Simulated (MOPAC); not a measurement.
**CH4OSSn (SMILES C[S][Sn][OH]) at PM7**

Aim: the vertical ionisation energy of CH4OSSn at PM7, from 2 runs. 

Program for the calculation: MOPAC 23.2.5.

3 further runs of the same task are left out: 1 that didn't finish, 2 set aside as unsound or not needed.

## Step 1: The structure to begin with

The species is CH4OSSn (8 atoms), meant as a singlet with charge 0. SMILES: `C[S][Sn][OH]`. The shape was relaxed beforehand at PM7. This is one conformer, not always the lowest.

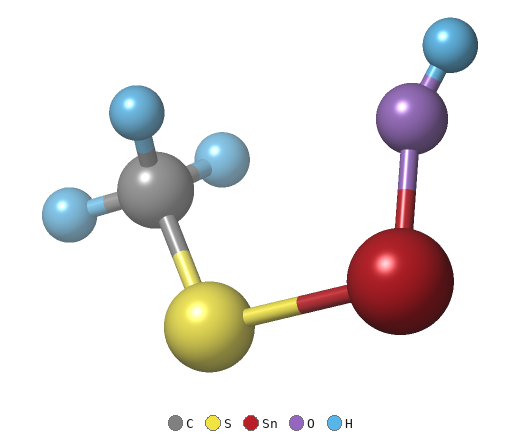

Viewed from a chosen angle; carbon grey, sulfur yellow, tin red, oxygen purple, hydrogen blue.

## Step 2: Vibrational wavenumbers at PM7

Contents of mol.mop:

```
pm7 force thermo(298,398,100) threads=1 aux(precision=6)
CH4OSSn, PM7

C     -0.492545 +1     0.905416 +1     0.654055 +1
S     -1.517524 +1     0.133048 +1    -0.656788 +1
Sn    -0.260841 +1    -1.604064 +1    -1.762107 +1
O      1.287993 +1    -1.407170 +1    -0.761279 +1
H     -0.207352 +1     0.186581 +1     1.427658 +1
H     -1.093943 +1     1.695389 +1     1.121453 +1
H      0.417319 +1     1.358673 +1     0.250074 +1
H      2.134682 +1    -1.634096 +1    -0.551702 +1
```

On the command line:

```sh
$ mopac mol.mop
```

mol.out:

```text
MOPAC v23.2.5
PM7 CALCULATION RESULTS
[...]
           Empirical Formula: C H4 O S Sn  =     8 atoms
      MOLECULAR POINT GROUP   :   Cs
[...]
 DIPOLE           X         Y         Z       TOTAL
 POINT-CHG.     3.515     3.070    -0.001     4.667
 HYBRID        -5.634     0.070     0.001     5.635
 SUM           -2.119     3.141     0.001     3.789
          GRADIENT NORM =   0.04578
[...]
          ZERO POINT ENERGY      27.908 KCAL/MOL
[...]
 FREQUENCY            73.09         C 1 -- S 2         +30.8% (609.6%)      0.0%
[...]
 FREQUENCY            82.72         C 1 -- H 6         +33.4% (668.0%)      0.0%
[...]
 FREQUENCY          2645.69         C 1 -- H 6         +66.2% ( 84.0%)     99.4%
[...]
 FREQUENCY          2645.86         C 1 -- H 5         +49.2% ( 72.4%)     97.8%
[...]
 FREQUENCY          2738.17         O 4 -- H 8         +94.9% ( 97.5%)     99.7%
[...]
 FREQUENCY          2747.38         C 1 -- H 5         +32.0% ( 54.3%)     96.8%
[...]
   TEMP. (K)   PARTITION FUNCTION   H.O.F.    ENTHALPY  HEAT CAPACITY ENTROPY
                                   KCAL/MOL   CAL/MOLE    CAL/K/MOL  CAL/K/MOL
 298.00  VIB.     0.7043D+02                  2611.3457    15.2824    17.2177
         ROT.     0.2110D+06                   888.2803     2.9808    27.3434
         INT.     0.1486D+08                  3499.6260    18.2632    44.5611
         TRA.     0.2389D+28                  1480.4672     4.9680    41.5137
         TOT.                      -49.630    4980.0931    23.2312    86.0749
 298.00  VIB.     0.7043D+02                  2611.3457    15.2824    17.2177
         ROT.     0.2110D+06                   888.2803     2.9808    27.3434
[...]
           FORCE CONSTANT IN CARTESIAN COORDINATES (Millidynes/A)
    ATOM   CHEMICAL       X               Y               Z
   NUMBER   SYMBOL  FORCE CONSTANT  FORCE CONSTANT  FORCE CONSTANT
      1       C        4.631905        5.936394        5.759372
      2       S        3.585089        2.621269        0.272706
      3      Sn        3.815726        3.015784        0.049047
      4       O        4.116645        3.393893        0.177643
      5       H        1.132221        1.240857        2.835496
      6       H        0.980813        3.669431        0.548665
      7       H        1.132689        1.241303        2.834582
      8       H        1.745402        2.566637        0.077194
[...]
 * JOB ENDED NORMALLY *
[...]
```

Wall time 0.18 s (1 thread of Intel Xeon Platinum 8375C at 2.90GHz (Ice Lake), shared host).

## Step 3: The doublet cation: a single-point energy at PM7

Contents of ch4ossn.mop:

```
PM7 DOUBLET 1SCF DISP CHARGE=1 AUX(PRECISION=9) THREADS=1
energy of CH4OSSn

C     -0.492545 1     0.905416 1     0.654055 1
S     -1.517524 1     0.133048 1    -0.656788 1
Sn    -0.260841 1    -1.604064 1    -1.762107 1
O      1.287993 1    -1.407170 1    -0.761279 1
H     -0.207352 1     0.186581 1     1.427658 1
H     -1.093943 1     1.695389 1     1.121453 1
H      0.417319 1     1.358673 1     0.250074 1
H      2.134682 1    -1.634096 1    -0.551702 1
```

On the command line:

```sh
$ mopac ch4ossn.mop
```

ch4ossn.out (excerpt; [...] marks lines left out):

```text
MOPAC v23.2.5
PM7 CALCULATION RESULTS
[...]
           Empirical Formula: C H4 O S Sn  =     8 atoms
      MOLECULAR POINT GROUP   :   Cs
[...]
     SCF FIELD WAS ACHIEVED
[...]
                              SUM =        137.23037 KCAL/MOL = FINAL HEAT OF FORMATION
          TOTAL ENERGY            =       -731.14629 EV
          ELECTRONIC ENERGY       =      -1946.21080 EV
          CORE-CORE REPULSION     =       1215.06451 EV
          COSMO AREA              =        133.11 SQUARE ANGSTROMS
          COSMO VOLUME            =        128.30 CUBIC ANGSTROMS
          IONIZATION POTENTIAL    =         13.267230 EV
          ALPHA SOMO LUMO (EV)    =        -13.267 -5.709
          BETA  SOMO LUMO (EV)    =        -13.339 -6.584
          NO. OF ALPHA ELECTRONS  =         12
          NO. OF BETA  ELECTRONS  =         11
          MOLECULAR WEIGHT        =        182.7920         POINT GROUP:  Cs
[...]
              NET ATOMIC CHARGES AND DIPOLE CONTRIBUTIONS
  ATOM NO.   TYPE          CHARGE      No. of ELECS.   s-Pop       p-Pop       d-Pop
    1          C          -0.473068        4.4731     1.07920     3.39386
    2          S           0.038202        5.9618     1.90235     3.95074     0.10871
    3         Sn           1.341014        2.6590     0.91197     1.74701
    4          O          -0.912906        6.9129     1.66436     5.24855
    5          H           0.184104        0.8159     0.81590
    6          H           0.200782        0.7992     0.79922
    7          H           0.184101        0.8159     0.81590
    8          H           0.437771        0.5622     0.56223
 DIPOLE           X         Y         Z       TOTAL
 POINT-CHG.    -1.195    -1.475    -2.110     2.839
 HYBRID         2.943    -0.306     1.210     3.197
 SUM            1.748    -1.782    -0.900     2.653
[...]
                    (S**2)  =    0.787467
[...]
 * JOB ENDED NORMALLY *
[...]
```

Wall time 0.06 s (1 thread of Intel Xeon Platinum 8375C at 2.90GHz (Ice Lake), shared host).

## Step 4: Outcome

At PM7:

| quantity | value |
| --- | --- |
| run 2, PM7: heat of formation | -49.6 kcal/mol |
| run 2, PM7: lowest harmonic wavenumber | 73 cm⁻¹ |
| run 2, PM7: highest harmonic wavenumber | 2747 cm⁻¹ |
| run 2, PM7: zero-point energy | 116.8 kJ/mol |
| doublet cation: total energy | -26.86913 Eh |
| doublet cation: HOMO energy (over α and β) | -13.27 eV |
| doublet cation: LUMO energy (over α and β) | -6.58 eV |
| doublet cation: dispersion energy | -0.93 kJ/mol |
| doublet cation: heat of formation | 137.2 kcal/mol |
| doublet cation: ⟨S²⟩ | 0.787 |
| vertical ionisation energy (to the doublet cation) | 8.103 eV |

In words: The vertical ionisation energy comes to 8.10 eV (782 kJ/mol). All 18 modes (run 2, PM7) are real, so the shape is a minimum at this level.
